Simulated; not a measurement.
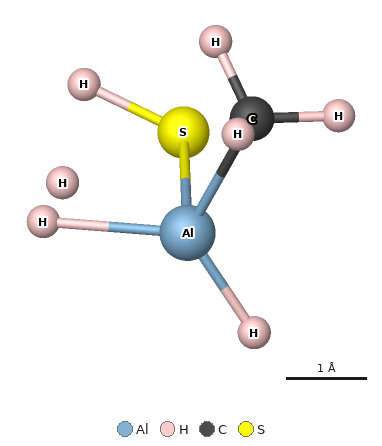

**Figure 1.** The input geometry (ball-and-stick view, seen at a tilt). Sticks mark near contacts. Bond lengths as drawn: Al–C 1.97 Å, Al–H 1.56 to 1.91 Å, Al–S 2.56 Å, C–H 1.11 Å and H–S 1.40 Å.

Run report: CH$_{7}$AlS, geometry relaxation

The run: geometry relaxation of CH$_{7}$AlS. Method and program: RHF/cc-pVDZ.

The input holds or restrains some coordinates. It belongs to a series of runs on one base structure; here: pulled along the bonds that form and break, towards end A.

Log
```
The last accepted step is kept in [file] (removed where the run ends without a failure and the disk answers)
Engine: dft, x86_64-unknown-linux-gnu
Functional definition: HF
  exchange = exact_x
  correlation = 0
939 factors; integrals over basis functions are off by at most 5.6e-4 eV
mean field evaluation 1: about -18536.6206 eV, gradient 2.7e1 eV
mean field evaluation 2: about -18536.6764 eV, gradient 2.7e1 eV
mean field evaluation 4: about -18539.0395 eV, gradient 2.3e0 eV
mean field evaluation 8: about -18539.0712 eV, gradient 1.4e-1 eV
mean field -18539.07141285 eV, -681.2983081883 hartree, gradient 2.0e-5 eV, S^2 0.000000; 0 other end points of the search recorded, 0 dependent functions left out
the calculation of the forces begins
reference -18539.07141285 eV, -681.2983081883 hartree; 21, 21 occupied and 64, 64 virtual orbitals, 939 factors
relax step   1: F+E_penalty+E_count = -18539.07141285 eV  Δ(F+E_penalty+E_count) = +0.000e0 eV  max|allowed force component| = 2.722e0 eV/Å  E_restraint = 28.64309824 eV  max|allowed force component, restraints' pulls added| = 3.455e1 eV/Å  Δτ_max = 0.0000 Å  (34 SCF iters, accepted)
  distance Al 0 - S 7 = 2.5600 Å
  distance H 9 - H 1 = 0.9808 Å
  distance Al 0 - H 1 = 1.9100 Å
  distance H 9 - S 7 = 1.8518 Å
these checks for a lower state are left out or cut short: starts, cluster_reference, orbital_swaps, neighbouring_geometries, increment
941 factors; integrals over basis functions are off by at most 5.0e-4 eV
mean field evaluation 16: about -18538.8242 eV, gradient 3.3e-1 eV
mean field -18538.82457085 eV, -681.2892369123 hartree, gradient 1.2e-5 eV, S^2 0.000000; 0 other end points of the search recorded, 0 dependent functions left out
[... from here on the field's lines of each further geometry are left out, up to the last ...]
relax step   2: F+E_penalty+E_count = -18538.82457085 eV  Δ(F+E_penalty+E_count) = +2.468e-1 eV  max|allowed force component| = 2.550e0 eV/Å  E_restraint = 12.73507365 eV  max|allowed force component, restraints' pulls added| = 2.422e1 eV/Å  Δτ_max = 0.1979 Å  (36 SCF iters, accepted)
relax step   3: F+E_penalty+E_count = -18539.23558160 eV  Δ(F+E_penalty+E_count) = -4.110e-1 eV  max|allowed force component| = 2.498e0 eV/Å  E_restraint = 3.71503550 eV  max|allowed force component, restraints' pulls added| = 1.128e1 eV/Å  Δτ_max = 0.1951 Å  (31 SCF iters, accepted)
relax step   4: F+E_penalty+E_count = -18540.09204710 eV  Δ(F+E_penalty+E_count) = -8.565e-1 eV  max|allowed force component| = 1.996e0 eV/Å  E_restraint = 0.23148161 eV  max|allowed force component, restraints' pulls added| = 2.033e0 eV/Å  Δτ_max = 0.1937 Å  (30 SCF iters, accepted)
relax step   5: F+E_penalty+E_count = -18540.75182335 eV  Δ(F+E_penalty+E_count) = -6.598e-1 eV  max|allowed force component| = 1.749e0 eV/Å  E_restraint = 0.03510387 eV  max|allowed force component, restraints' pulls added| = 1.526e0 eV/Å  Δτ_max = 0.1948 Å  (31 SCF iters, accepted)
relax step   6: F+E_penalty+E_count = -18541.00788600 eV  Δ(F+E_penalty+E_count) = -2.561e-1 eV  max|allowed force component| = 1.268e0 eV/Å  E_restraint = 0.03357854 eV  max|allowed force component, restraints' pulls added| = 8.364e-1 eV/Å  Δτ_max = 0.1978 Å  (31 SCF iters, accepted)
relax step   7: F+E_penalty+E_count = -18541.08156461 eV  Δ(F+E_penalty+E_count) = -7.368e-2 eV  max|allowed force component| = 1.064e0 eV/Å  E_restraint = 0.01747775 eV  max|allowed force component, restraints' pulls added| = 2.222e-1 eV/Å  Δτ_max = 0.2000 Å  (29 SCF iters, accepted)
relax step   8: F+E_penalty+E_count = -18541.09963137 eV  Δ(F+E_penalty+E_count) = -1.807e-2 eV  max|allowed force component| = 1.139e0 eV/Å  E_restraint = 0.01359975 eV  max|allowed force component, restraints' pulls added| = 8.087e-2 eV/Å  Δτ_max = 0.2000 Å  (29 SCF iters, accepted)
relax step   9: F+E_penalty+E_count = -18541.06207729 eV  Δ(F+E_penalty+E_count) = +3.755e-2 eV  max|allowed force component| = 1.318e0 eV/Å  E_restraint = 0.01496241 eV  max|allowed force component, restraints' pulls added| = 1.300e0 eV/Å  Δτ_max = 0.1766 Å  (30 SCF iters, rejected (line search))
relax step  10: F+E_penalty+E_count = -18541.10084163 eV  Δ(F+E_penalty+E_count) = -1.210e-3 eV  max|allowed force component| = 1.127e0 eV/Å  E_restraint = 0.01409471 eV  max|allowed force component, restraints' pulls added| = 2.837e-1 eV/Å  Δτ_max = 0.0605 Å  (31 SCF iters, accepted)
the calculation of the forces begins
reference -18541.10309878 eV, -681.3729712692 hartree; 21, 21 occupied and 64, 64 virtual orbitals, 939 factors
relax step  11: F+E_penalty+E_count = -18541.10309878 eV  Δ(F+E_penalty+E_count) = -2.257e-3 eV  max|allowed force component| = 1.119e0 eV/Å  E_restraint = 0.01448326 eV  max|allowed force component, restraints' pulls added| = 7.808e-2 eV/Å  Δτ_max = 0.0297 Å  (30 SCF iters, accepted)
  distance Al 0 - S 7 = 3.4575 Å
  distance H 9 - H 1 = 1.8744 Å
  distance Al 0 - H 1 = 1.5718 Å
  distance H 9 - S 7 = 1.3752 Å
939 factors; integrals over basis functions are off by at most 7.3e-4 eV
mean field evaluation 96: about -18541.1031 eV, gradient 2.0e-5 eV
```

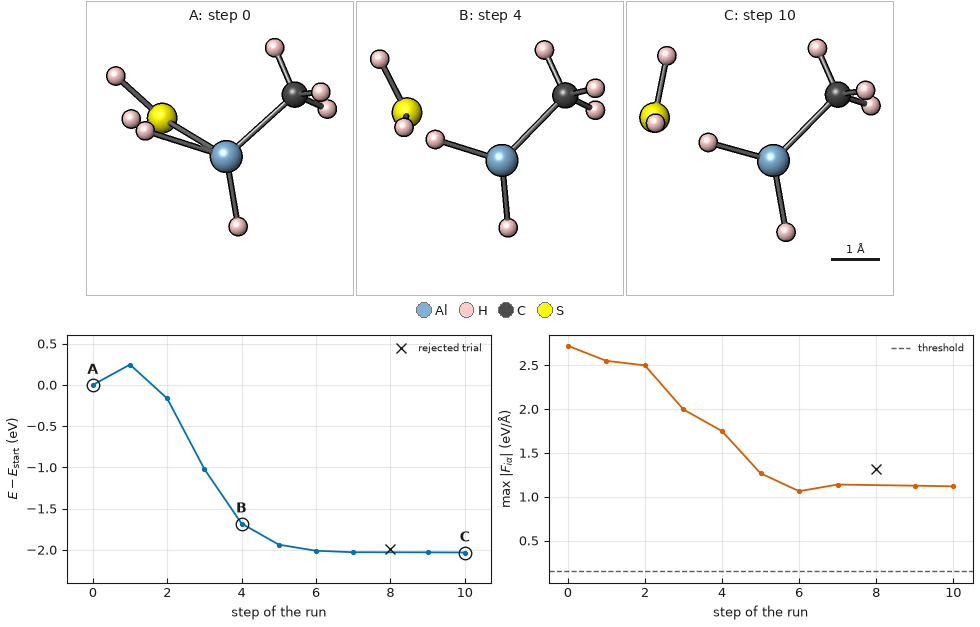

**Figure 2.** Frames of the restrained relaxation (ball-and-stick view, seen at a tilt) above the curves, on which the letters mark them (the first geometry is step 0 here and step 1 in the log).

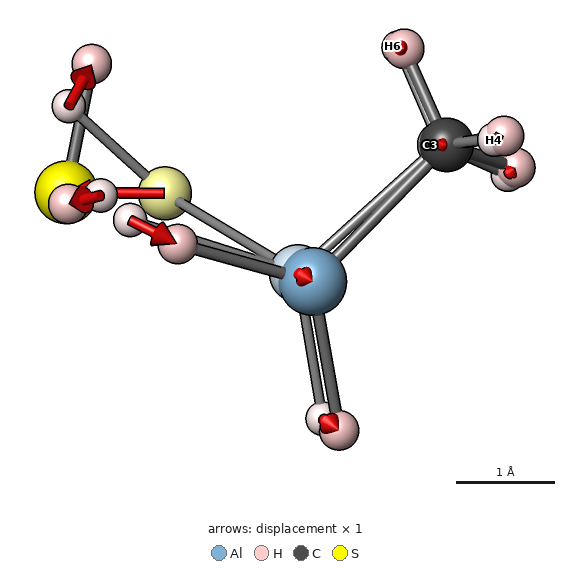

**Figure 3.** Start (faint) and end (solid) with the displacements as red arrows, at true length (ball-and-stick view, seen at a tilt). The two geometries are laid on each other by the best rigid fit. The atom that moves furthest after the best rigid fit is S8 (1.01 Å). By element the largest moves are S 1.01 Å, H 0.66 Å, Al 0.24 Å, C 0.09 Å. Among the contacts that change: Al1–S8 2.560 → 3.458 Å, S8–H10 1.852 → 1.375 Å, Al1–H2 1.910 → 1.572 Å, S8–H9 1.400 → 1.340 Å. New bonds form: S8–H10 (1.85 → 1.38 Å). Bonds break: Al1–S8 (2.56 → 3.46 Å). Among the angles that change: Al1–C3–H5 109.5° → 112.8°, Al1–C3–H6 109.5° → 112.6°, H4–C3–H5 109.4° → 107.0°. Over 10 geometry steps the energy falls by 2.032 eV. The largest force component goes from 2.7 to 1.1 eV/Å. The line search rejected the trial step at point 8 (counted from 0) and went back. (Atoms are counted from 1 in the order of the input.)

```
mean field -18541.10309878 eV, -681.3729712692 hartree, gradient 2.8e-5 eV, S^2 0.000000; 1 other end points of the search recorded, 0 dependent functions left out
the calculation of the forces begins
reference -18541.10309878 eV, -681.3729712692 hartree; 21, 21 occupied and 64, 64 virtual orbitals, 939 factors
Total energy: -18541.10309878 eV, -681.3729712692 hartree
Atom 0 at    -0.016945    -0.204963    -0.108594 Å, force     0.049312     0.147873    -0.271509 eV/Å
Atom 1 at    -0.074495    -0.327681     1.457330 Å, force    -0.005117    -0.445351     0.206180 eV/Å
Atom 2 at     1.741006    -0.102530    -1.005662 Å, force    -0.003649    -0.078076    -0.016895 eV/Å
Atom 3 at     2.107030    -1.121620    -1.192942 Å, force     0.014455     0.023961    -0.009383 eV/Å
Atom 4 at     1.692678     0.402288    -1.974801 Å, force    -0.005523     0.012327    -0.002524 eV/Å
Atom 5 at     2.497128     0.397149    -0.392254 Å, force    -0.007437     0.006245     0.004337 eV/Å
Atom 6 at    -1.382289    -0.254382    -0.915028 Å, force    -0.014116    -0.010322    -0.016165 eV/Å
Atom 7 at    -0.211825     2.743624     1.686451 Å, force     0.016170    -0.773977     0.193845 eV/Å
Atom 8 at     1.109111     2.908533     1.844060 Å, force    -0.012167    -0.001452    -0.005314 eV/Å
Atom 9 at    -0.197400     1.430582     2.095040 Å, force    -0.031927     1.118770    -0.082572 eV/Å
Dipole moment:     0.298672    -0.092962     0.054867 e Å
```

Trajectory as extended XYZ (Å, eV, eV/Å), 11 frames, from step=1 to step=11
```
10
Properties=species:S:1:pos:R:3:forces:R:3 step=1 energy=-18539.07141
Al    0.0000    0.0000    0.0000    0.6440   2.7220   0.2482
H     0.0000    0.0000    1.9100    0.1072   0.5014   0.4220
C     1.7060    0.0000   -0.9850    0.5982  -1.0338   0.5440
H     2.0356   -1.0462   -1.1552    0.2102   0.5916  -0.2178
H     1.5695    0.5080   -1.9624   -0.1048  -0.2526   0.5645
H     2.4756    0.5381   -0.3932   -0.3683  -0.3673  -0.4746
H    -1.3510    0.0000   -0.7800   -0.4920  -0.5313   0.4861
S     0.1147    2.4267    0.8072    0.1456   0.7023   1.0536
H     0.6673    2.4659    2.0930   -0.2124   0.0271  -1.2761
H     0.0463    0.9785    1.9592   -0.5277  -2.3594  -1.3498
10
Properties=species:S:1:pos:R:3:forces:R:3 step=2 energy=-18538.82457
Al   -0.0011   -0.1445    0.0185    0.4771   1.6768   0.9378
H    -0.0058   -0.1401    1.8300    0.0443  -0.4633  -0.8731
C     1.7078   -0.0100   -0.9798    0.0579  -0.3849   0.2494
H     2.0404   -1.0436   -1.1587    0.3749   0.2727  -0.2350
H     1.5675    0.5049   -1.9554   -0.0520  -0.3500   0.5984
H     2.4728    0.5348   -0.3963   -0.2729  -0.3595  -0.2968
H    -1.3549   -0.0073   -0.7739   -0.2801  -0.3634   0.3544
S     0.1107    2.5423    0.9059   -0.5169  -1.4869   1.2459
H     0.6760    2.4679    2.1057    0.9253   0.9345   0.5691
H     0.0508    1.1666    1.8977   -0.7577   0.5239  -2.5502
10
Properties=species:S:1:pos:R:3:forces:R:3 step=3 energy=-18539.23558
Al   -0.0023   -0.2899    0.0412    0.3004   1.6606   0.4343
H    -0.0090   -0.2667    1.7421    0.0030  -0.9358  -0.9842
C     1.7041   -0.0133   -0.9767   -0.2587  -0.4201   0.2326
H     2.0457   -1.0404   -1.1617    0.5172   0.1517  -0.2911
H     1.5669    0.5009   -1.9495   -0.1087  -0.3368   0.5172
H     2.4695    0.5304   -0.3986   -0.2399  -0.3234  -0.1473
H    -1.3552   -0.0102   -0.7701   -0.0250  -0.4829   0.3283
S     0.1019    2.6184    0.9990   -1.0643  -2.0685   0.4426
H     0.6996    2.4892    2.1288    2.0029   1.5779   1.9659
H     0.0428    1.3525    1.8391   -1.1270   1.1774  -2.4983
10
Properties=species:S:1:pos:R:3:forces:R:3 step=4 energy=-18540.09205
Al   -0.0052   -0.4306    0.0290    0.3125   1.9958  -0.5861
H    -0.0024   -0.3821    1.6146   -0.0349  -0.8739   0.0919
C     1.6953   -0.0394   -0.9714   -0.2416  -0.5873   0.1735
H     2.0816   -1.0438   -1.1825    0.5275   0.0642  -0.2972
H     1.5561    0.4844   -1.9305   -0.1842  -0.2417   0.2872
H     2.4539    0.5108   -0.3963   -0.2359  -0.2492   0.0334
H    -1.3514   -0.0442   -0.7598   -0.0260  -0.6115   0.2026
S     0.0657    2.7194    1.1331   -0.3395  -1.5816   0.8785
H     0.8177    2.6229    2.2042    1.3788   1.5629   0.7290
H    -0.0472    1.4735    1.7532   -1.1568   0.5222  -1.5129
10
Properties=species:S:1:pos:R:3:forces:R:3 step=5 energy=-18540.75182
Al   -0.0025   -0.3999   -0.0103    0.3771   1.1669  -0.2301
H    -0.0092   -0.4259    1.5691   -0.0336  -0.6378   0.1747
C     1.7007   -0.0798   -0.9753   -0.0398  -0.3918  -0.0095
H     2.1397   -1.0557   -1.2185    0.2502   0.0946  -0.1480
H     1.5412    0.4646   -1.9145   -0.0532  -0.1370   0.0884
H     2.4339    0.4825   -0.3835   -0.1382  -0.1549   0.0342
H    -1.3630   -0.1115   -0.7523   -0.2536  -0.3469  -0.0604
S     0.0330    2.7804    1.2595    0.1090  -1.7492   1.1015
H     0.9445    2.7643    2.2476    0.2076   0.6963  -0.2148
H    -0.1543    1.4520    1.6719   -0.4256   1.4598  -0.7361
10
Properties=species:S:1:pos:R:3:forces:R:3 step=6 energy=-18541.00789
Al    0.0095   -0.3281   -0.0560   -0.1919   0.4130  -0.4561
H    -0.0394   -0.3944    1.5108    0.0278  -0.4387   0.3043
C     1.7251   -0.1197   -1.0070    0.0012  -0.1589  -0.0178
H     2.1915   -1.0846   -1.2426    0.0125   0.0485  -0.0194
H     1.5756    0.4169   -1.9491    0.0385  -0.0290  -0.0089
H     2.4363    0.4485   -0.3980   -0.0068  -0.0348  -0.0174
H    -1.4106   -0.2317   -0.8016    0.2180  -0.1410   0.0625
S    -0.0393    2.8070    1.4416    0.4749  -0.9112   0.7414
H     1.0727    2.8794    2.2384   -0.6217  -0.0160  -0.5436
H    -0.2574    1.4778    1.7571    0.0474   1.2682  -0.0450
10
Properties=species:S:1:pos:R:3:forces:R:3 step=7 energy=-18541.08157
Al    0.0063   -0.2613   -0.0863   -0.0583   0.1795  -0.3169
H    -0.0662   -0.3189    1.4819    0.0480  -0.4520   0.2522
C     1.7389   -0.1280   -1.0230   -0.0101   0.0216  -0.0067
H     2.1826   -1.1086   -1.2305   -0.0123  -0.0112   0.0065
H     1.6202    0.3876   -1.9815    0.0266  -0.0252  -0.0093
H     2.4603    0.4364   -0.4229    0.0221  -0.0311  -0.0130
H    -1.3893   -0.2771   -0.8535    0.0599  -0.0378  -0.0220
S    -0.1067    2.7843    1.5499   -0.0868  -0.7019   0.2610
H     1.1120    2.8714    2.1058   -0.0414  -0.0055  -0.0822
H    -0.2941    1.4850    1.9536    0.0523   1.0635  -0.0697
10
Properties=species:S:1:pos:R:3:forces:R:3 step=8 energy=-18541.09963
Al   -0.0113   -0.2181   -0.1074   -0.0641   0.0731  -0.3057
H    -0.1054   -0.3150    1.4579    0.0401  -0.4449   0.2185
C     1.7405   -0.1176   -1.0124   -0.0089   0.0783   0.0089
H     2.1478   -1.1178   -1.2021    0.0021  -0.0144   0.0093
H     1.6632    0.3909   -1.9787    0.0117  -0.0196  -0.0027
H     2.4720    0.4221   -0.4026    0.0436  -0.0294  -0.0128
H    -1.3764   -0.2775   -0.9189    0.0086   0.0037  -0.0151
S    -0.1832    2.7511    1.6565    0.0321  -0.7937   0.2501
H     1.1250    2.9070    1.9094   -0.0391   0.0076  -0.0293
H    -0.2083    1.4460    2.0919   -0.0261   1.1394  -0.1212
10
Properties=species:S:1:pos:R:3:forces:R:3 step=9 energy=-18541.06208 accepted=F
Al   -0.0225   -0.1861   -0.1135    0.0194   0.0057  -0.3388
H    -0.1222   -0.3111    1.4488    0.0327  -0.4402   0.2027
C     1.7464   -0.1074   -1.0029   -0.0493   0.1038   0.0342
H     2.1221   -1.1217   -1.1912   -0.0103   0.0167   0.0121
H     1.6975    0.4049   -1.9698   -0.0003  -0.0337   0.0229
H     2.4919    0.4044   -0.3852    0.0241  -0.0369  -0.0154
H    -1.3684   -0.2653   -0.9516   -0.0149   0.0267  -0.0085
S    -0.2424    2.7312    1.7403    1.3180  -0.8175   0.2595
H     1.1357    2.8993    1.7333   -1.2447  -0.1350   0.0293
H    -0.1741    1.4229    2.1854   -0.0747   1.3105  -0.1981
10
Properties=species:S:1:pos:R:3:forces:R:3 step=10 energy=-18541.10084
Al   -0.0143   -0.2053   -0.1001    0.0510   0.0539  -0.3641
H    -0.0982   -0.3176    1.4648    0.0266  -0.4309   0.2106
C     1.7447   -0.1121   -1.0087   -0.0695   0.0746   0.0459
H     2.1329   -1.1189   -1.2072   -0.0060  -0.0066   0.0093
H     1.6753    0.4038   -1.9720    0.0037  -0.0201   0.0072
H     2.4903    0.4076   -0.3980    0.0191  -0.0291  -0.0113
H    -1.3740   -0.2697   -0.9194    0.0007   0.0113   0.0007
S    -0.2041    2.7514    1.6817    0.2813  -0.7603   0.2374
H     1.1281    2.8903    1.8513   -0.2836  -0.0193  -0.0400
H    -0.2166    1.4415    2.1012   -0.0234   1.1265  -0.0958
10
Properties=species:S:1:pos:R:3:forces:R:3 step=11 energy=-18541.10310
Al   -0.0169   -0.2050   -0.1086    0.0493   0.1479  -0.2715
H    -0.0745   -0.3277    1.4573   -0.0051  -0.4454   0.2062
C     1.7410   -0.1025   -1.0057   -0.0036  -0.0781  -0.0169
H     2.1070   -1.1216   -1.1929    0.0145   0.0240  -0.0094
H     1.6927    0.4023   -1.9748   -0.0055   0.0123  -0.0025
H     2.4971    0.3971   -0.3923   -0.0074   0.0062   0.0043
H    -1.3823   -0.2544   -0.9150   -0.0141  -0.0103  -0.0162
S    -0.2118    2.7436    1.6865    0.0162  -0.7740   0.1938
H     1.1091    2.9085    1.8441   -0.0122  -0.0015  -0.0053
H    -0.1974    1.4306    2.0950   -0.0319   1.1188  -0.0826
```

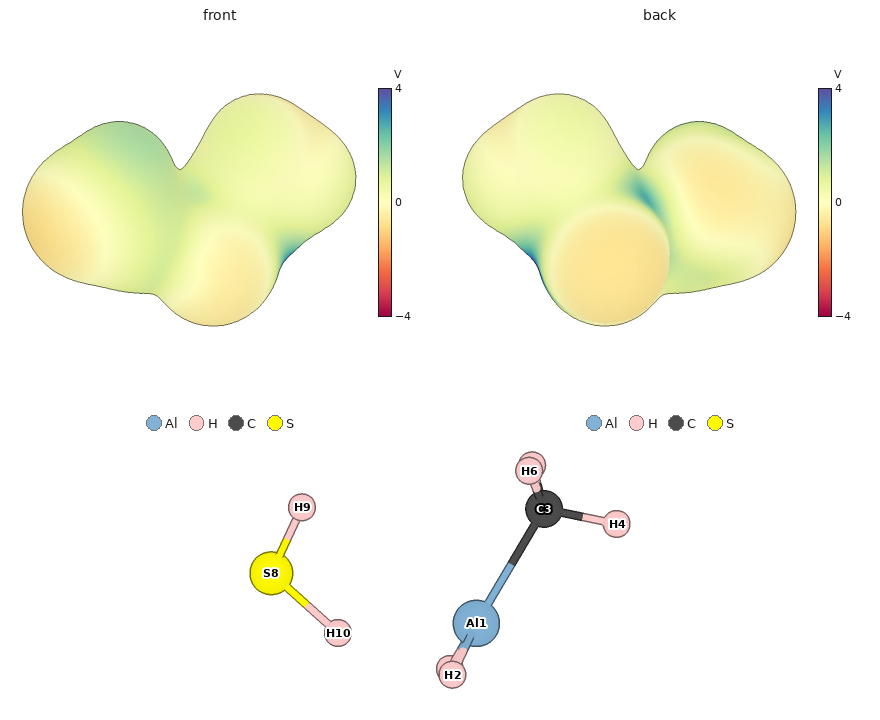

**Figure 4.** The molecular electrostatic potential painted on the density surface at 0.002 e/bohr³, seen at a tilt and from behind; the colour scale runs from red (negative) to blue (positive). The bare structure is drawn below in the same view.

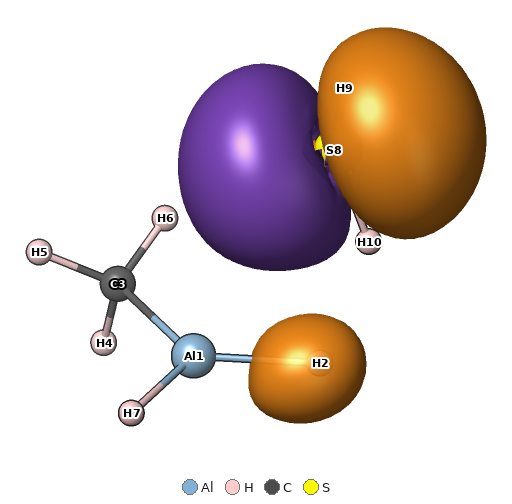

**Figure 5.** The HOMO at ±0.1 Å⁻³ᐟ² (orange and purple are the two phases), seen at an oblique angle. Its energy is −10.64 eV.

This output came from the following input.

Input file
```yaml
crystal:
  periodic: [false, false, false]
  atoms:
    - { symbol: Al, position_ang: [0.0, 0.0, 0.0] }
    - { symbol: H, position_ang: [0.0, 0.0, 1.91] }
    - { symbol: C, position_ang: [1.706, 0.0, -0.985] }
    - { symbol: H, position_ang: [2.0356, -1.0462, -1.1552] }
    - { symbol: H, position_ang: [1.5695, 0.508, -1.9624] }
    - { symbol: H, position_ang: [2.4756, 0.5381, -0.3932] }
    - { symbol: H, position_ang: [-1.351, 0.0, -0.78] }
    - { symbol: S, position_ang: [0.1147, 2.4267, 0.8072] }
    - { symbol: H, position_ang: [0.6673, 2.4659, 2.093] }
    - { symbol: H, position_ang: [0.0463, 0.9785, 1.9592] }
basis:
  gaussian: { orbitals: cc-pVDZ }
hamiltonian:
  xc: hf
relax:
  f_tol: 0.15
  max_steps: 25
  restrain:
    - { distance: [0, 7], at: 3.46, k: 30.0 }
    - { distance: [9, 1], at: 1.86, k: 30.0 }
    - { distance: [0, 1], at: 1.56, k: 30.0 }
    - { distance: [9, 7], at: 1.4, k: 30.0 }
output:
  orbitals: {}
```

Launch command:
```bash
dft run input.yaml --threads 1 --pin off --max-ram 2048MiB --backend cpu --events-out ev --progress --plain --runs-dir out
```

Results in brief

- outcome: converged under the restraints of the input
- total energy: −18541.1031 eV
- mean-field energy: −18541.1031 eV
- largest force (length of the vector) at the end, held atoms and coordinates included: 1.122 eV/Å
- hardware: 1 thread of Intel Xeon (Granite Rapids), 32 GiB of memory available, shared host
- wall time: 13 s
- peak memory: 0.17 GiB
